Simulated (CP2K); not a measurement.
# BNH6 (SMILES [BH3-][NH3+]): PM3

What is the energy change on altering one bond length of BNH6 at PM3? 

The calculation is run with CP2K 2026.2.

4 further runs of the same task are left out: 2 that didn't finish, 2 set aside as unsound or not needed.

### Step 1. The molecule

The species is BNH6 (8 atoms), meant as a singlet with charge 0. SMILES: `[BH3-][NH3+]`. The coordinates come from a PBE0-D4/def2-TZVP relaxation.

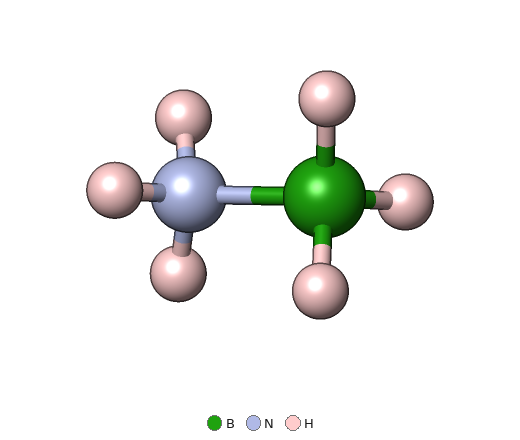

Viewed from a chosen angle; boron green, nitrogen light blue, hydrogen pink.

### Step 2. A single-point energy at PM3

The input, qs.inp:

```
&GLOBAL
  PROJECT_NAME qs
  RUN_TYPE ENERGY
  PRINT_LEVEL MEDIUM
&END GLOBAL
&FORCE_EVAL
  METHOD Quickstep
  &DFT
    &QS
      METHOD PM3
      EPS_DEFAULT 1.0E-10
      &SE
        &COULOMB
          CUTOFF [angstrom] 50
          RC_RANGE [angstrom] 0
        &END COULOMB
        &EXCHANGE
          CUTOFF [angstrom] 50
          RC_RANGE [angstrom] 0
        &END EXCHANGE
      &END SE
    &END QS
    &POISSON
      PERIODIC NONE
      POISSON_SOLVER ANALYTIC
    &END POISSON
    &SCF
      SCF_GUESS ATOMIC
      EPS_SCF 1.0E-07
      MAX_SCF 30
      &OT
        MINIMIZER DIIS
        PRECONDITIONER FULL_SINGLE_INVERSE
      &END OT
      &OUTER_SCF
        EPS_SCF 1.0E-07
        MAX_SCF 10
      &END OUTER_SCF
    &END SCF
    &PRINT
      &MOMENTS
        PERIODIC F
        REFERENCE COM
        MAX_MOMENT 1
      &END MOMENTS
      &MO_CUBES
        NLUMO 5
        NHOMO -1
        WRITE_CUBE F
      &END MO_CUBES
      &HIRSHFELD OFF
      &END HIRSHFELD
    &END PRINT
  &END DFT
  &SUBSYS
    &CELL
      ABC 12.5 12.1 12.9
      PERIODIC NONE
    &END CELL
    &COORD
      B     -0.191300     0.250800    -0.775400
      N      0.206500    -0.255100     0.731700
      H     -0.078200    -0.728400    -1.481000
      H     -1.332600     0.649700    -0.687200
      H      0.604400     1.126600    -1.038400
      H      0.140800     0.507000     1.398700
      H      1.156600    -0.611300     0.755300
      H     -0.414000    -0.996500     1.040500
    &END COORD
    &TOPOLOGY
      &CENTER_COORDINATES
      &END CENTER_COORDINATES
    &END TOPOLOGY
  &END SUBSYS
&END FORCE_EVAL
```

The run is started by

```
$ OMP_NUM_THREADS=1 cp2k.psmp -i qs.inp > qs.out 2>&1
```

What it wrote:

```text
CP2K| version string:                                       CP2K version 2026.2
[...]
 GLOBAL| Method name                                                        CP2K
[...]
 GLOBAL| Run type                                                         ENERGY
[...]
                             - Atoms:                                          8
[...]
                             - Spherical basis functions:                     14
[...]
 Number of electrons:                                                         14
[...]
     1 OT DIIS     0.80E-01    0.0     0.40667869        -8.9482521456 -8.95E+00
[...]
    18 OT DIIS     0.80E-01    0.0     0.00000005       -11.4960845646 -4.05E-13
  *** SCF run converged in    18 steps ***
  Core-core repulsion energy [eV]:                            564.99338947748879
  Core Hamiltonian energy [eV]:                              -443.30885316748214
  Two-electron integral energy [eV]:                         -869.01781248792781
  Electronic energy [eV]:                                    -877.81775941144599
  Total energy [eV]:                                         -312.82436993395726
  Atomic reference energy [eV]:                               312.50432465030633
  Heat of formation [kcal/mol]:                                -7.38042015675491
[...]
 SE_DIPOLE| Moment [Debye]         -1.26252099       1.60558213      -4.78321569
 SE_DIPOLE| Derivative [a.u.]       0.00000000       0.00000000       0.00000000
 *** WARNING in qs_scf_post_se.F:140 :: Printing of MO cube files not ***
 *** implemented for Semi-Empirical method.                           ***
 ENERGY| Total FORCE_EVAL ( QS ) energy [hartree]            -11.496084564570410
[...]
```

It took 1.4 s on 1 thread of Intel Xeon Platinum 8259CL at 2.50GHz (Skylake/Cascade Lake), shared host; peak memory 0.19 GiB.

### Step 3. The distorted shape at the same level

The input, mol.inp:

```
&FORCE_EVAL
  METHOD QS
  &DFT
    &QS
      METHOD PM3
      EPS_DEFAULT 1.0E-10
      &SE
        &COULOMB
          CUTOFF [angstrom] 50
          RC_RANGE [angstrom] 0
        &END
        &EXCHANGE
          CUTOFF [angstrom] 50
          RC_RANGE [angstrom] 0
        &END
      &END
    &END
    &POISSON
      PERIODIC NONE
      POISSON_SOLVER ANALYTIC
    &END
    &SCF
      SCF_GUESS ATOMIC
      EPS_SCF 1.0E-07
      MAX_SCF 30
      &OT
        MINIMIZER DIIS
        PRECONDITIONER FULL_SINGLE_INVERSE
      &END
      &OUTER_SCF
        EPS_SCF 1.0E-07
        MAX_SCF 10
      &END
    &END
    &PRINT
      &MOMENTS
        PERIODIC F
        REFERENCE COM
        MAX_MOMENT 1
      &END
      &MO_CUBES
        NLUMO 5
        NHOMO -1
        WRITE_CUBE F
      &END
      &HIRSHFELD OFF
      &END
    &END
  &END
  &SUBSYS
    &CELL
      ABC 12.5 12.3 13.2
      PERIODIC NONE
    &END
    &COORD
      B     -0.247846     0.740367    -0.422624
      N      0.149954     0.234467     1.084476
      H     -0.078200    -0.728400    -1.481000
      H     -1.389146     1.139267    -0.334424
      H      0.547854     1.616167    -0.685624
      H      0.084254     0.996567     1.751476
      H      1.100054    -0.121733     1.108076
      H     -0.470546    -0.506933     1.393276
    &END
    &TOPOLOGY
      &CENTER_COORDINATES
      &END
    &END
  &END
&END
&GLOBAL
  PROJECT_NAME mol
  RUN_TYPE ENERGY
  PRINT_LEVEL MEDIUM
&END
```

The run is started by

```
$ OMP_NUM_THREADS=1 cp2k.psmp mol.inp > mol.out
```

What it wrote:

```text
CP2K| version string:                                       CP2K version 2026.2
[...]
 GLOBAL| Method name                                                        CP2K
[...]
 GLOBAL| Run type                                                         ENERGY
[...]
                             - Atoms:                                          8
[...]
                             - Spherical basis functions:                     14
[...]
 Number of electrons:                                                         14
[...]
     1 OT DIIS     0.80E-01    0.0     0.39451221        -9.0040366269 -9.00E+00
[...]
    20 OT DIIS     0.80E-01    0.0     0.00000006       -11.4255003296 -1.03E-12
  *** SCF run converged in    20 steps ***
  Core-core repulsion energy [eV]:                            549.85012717023460
  Core Hamiltonian energy [eV]:                              -439.42410381867398
  Two-electron integral energy [eV]:                         -842.65939714667365
  Electronic energy [eV]:                                    -860.75380239201081
  Total energy [eV]:                                         -310.90367522177621
  Atomic reference energy [eV]:                               312.50432465030633
  Heat of formation [kcal/mol]:                                36.91185563324024
[...]
 SE_DIPOLE| Moment [Debye]         -1.18616288       0.81196876      -5.43927566
 SE_DIPOLE| Derivative [a.u.]       0.00000000       0.00000000       0.00000000
 *** WARNING in qs_scf_post_se.F:140 :: Printing of MO cube files not ***
 *** implemented for Semi-Empirical method.                           ***
 ENERGY| Total FORCE_EVAL ( QS ) energy [hartree]            -11.425500329593390
[...]
```

Wall time 1.5 s (1 thread of Intel Xeon Platinum 8259CL at 2.50GHz (Skylake/Cascade Lake), shared host); peak memory 0.19 GiB.

### Step 4. Outcome

At PM3:

| quantity | value |
| --- | --- |
| first shape: total energy | -11.49608 Eh |
| first shape: dipole moment | 5.20 D |
| first shape: heat of formation | -7.4 kcal/mol |
| distorted shape: total energy | -11.42550 Eh |
| distorted shape: dipole moment | 5.63 D |
| distorted shape: heat of formation | 36.9 kcal/mol |
| energy change with the B1–H3 bond stretched from 1.212 to 1.818 Å | 1.921 eV |

With the B1–H3 bond stretched from 1.212 to 1.818 Å the energy rises by 1.92 eV (185 kJ/mol). The first shape isn't relaxed at this level, so the change isn't measured from a minimum.
